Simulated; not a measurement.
C₂H₆CdO

Input file:

```
crystal:
  periodic: [false, false, false]
  atoms:
    - {symbol: C, position_ang: [0.019208, 2.071713, -1.258199]}
    - {symbol: O, position_ang: [0.072530, 1.610372, 0.056447]}
    - {symbol: Cd, position_ang: [0.019176, -0.293219, 0.583559]}
    - {symbol: C, position_ang: [-0.025287, -2.255825, 1.289121]}
    - {symbol: H, position_ang: [0.851285, 1.709762, -1.882456]}
    - {symbol: H, position_ang: [0.078722, 3.168059, -1.254605]}
    - {symbol: H, position_ang: [-0.915313, 1.805047, -1.776485]}
    - {symbol: H, position_ang: [0.920071, -2.497589, 1.775527]}
    - {symbol: H, position_ang: [-0.183907, -2.944617, 0.459004]}
    - {symbol: H, position_ang: [-0.836486, -2.373693, 2.008066]}
basis:
  gaussian: {orbitals: def2-TZVPP}
hamiltonian: {xc: pbe0, dispersion: d4}
output: {orbitals: {seedname: orbitals}}
```

Run with:

```sh
dft run in.yaml --threads 4 --pin off --events-out ev --progress --plain --max-ram 10444MiB
```

Geometry: PBE0-D4/def2-TZVP; core potentials replace the inner electrons of Cd.

Computed with RKS PBE0-D4/def2-TZVPP.

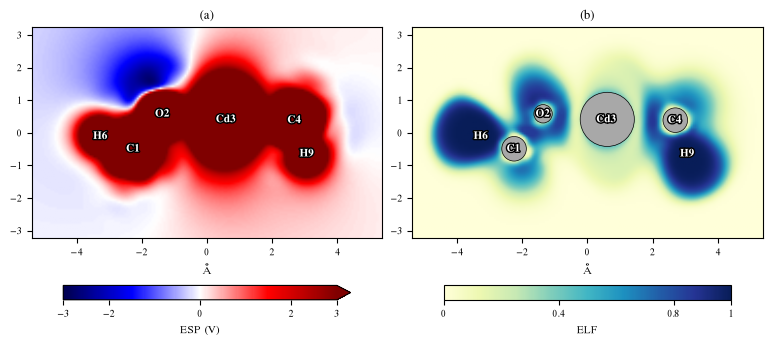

Figure 1. (a) electrostatic potential; (b) ELF on the plane of atoms O2, C1 and H6. Grey discs cover the atomic cores in the ELF map.

**What does the map show?**

The section cuts through C, O, Cd and H sites.
C–O (1.39 Å): the ELF peaks at about 0.85 between the atoms: a polar covalent bond.
Cd–O (1.98 Å): the ELF peaks at about 0.85 in the valence shell of O, 0.6 Å from its nucleus, and drops to about 0.15 between the two atoms.
C–Cd (2.09 Å): the ELF peaks at about 0.85 in the valence shell of C, 0.7 Å from its nucleus, and is about 0.35 at the midpoint.
C–H (1.09 Å): the ELF climbs to about 1 towards the hydrogen, as it does in any bond to H (an ordinary covalent bond to hydrogen).
The ELF also peaks beside O2, away from the bonds: lone-pair regions.
In this plane, outside the dense part of the molecule, the potential is most negative (−2.7 V) near O2.

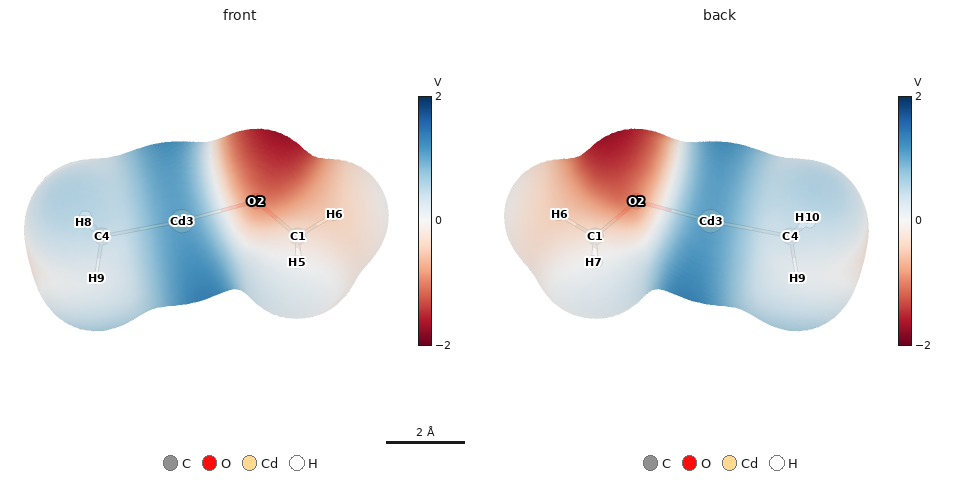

Figure 2. The molecular electrostatic potential painted on the density surface at 0.001 e/bohr³, seen from the front and from behind; the colour scale runs from red (negative) to blue (positive).

**Describe the electrostatic potential map.**

The most negative region (about −1.7 V) lies over O2, the most positive (about +1.3 V) over Cd3. O2 is a likely acceptor of a hydrogen bond.

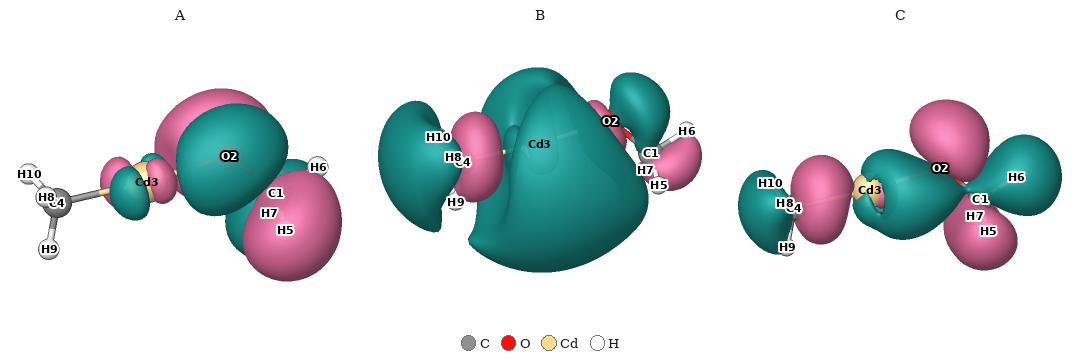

Figure 3. Three frontier orbitals at ±0.05 Å⁻³ᐟ² (teal and pink are the two phases), in no order.

**Which picture is the HOMO−1, the HOMO and the LUMO?**

C is the HOMO−1 (−7.06 eV). It lies mainly on O2 (about 55 %), C1 (about 15 %), Cd3 (about 10 %), H6 (about 10 %) and C4 (about 5 %). A is the HOMO (−6.75 eV). It lies mainly on O2 (about 65 %), C1 (about 15 %), Cd3 (about 5 %), H7 (about 5 %) and H5 (about 5 %). B is the LUMO (−0.52 eV). It lies mainly on Cd3 (about 55 %), C4 (about 15 %) and O2 (about 10 %).

**What is the HOMO–LUMO gap?**

6.23 eV between the orbital energies.

Cost: the PBE0-D4/def2-TZVPP single point behind this (10 atoms in its input) took 2.1 s of wall time on 4 threads of Arm Neoverse V2. The host was shared, and the program was a development build.
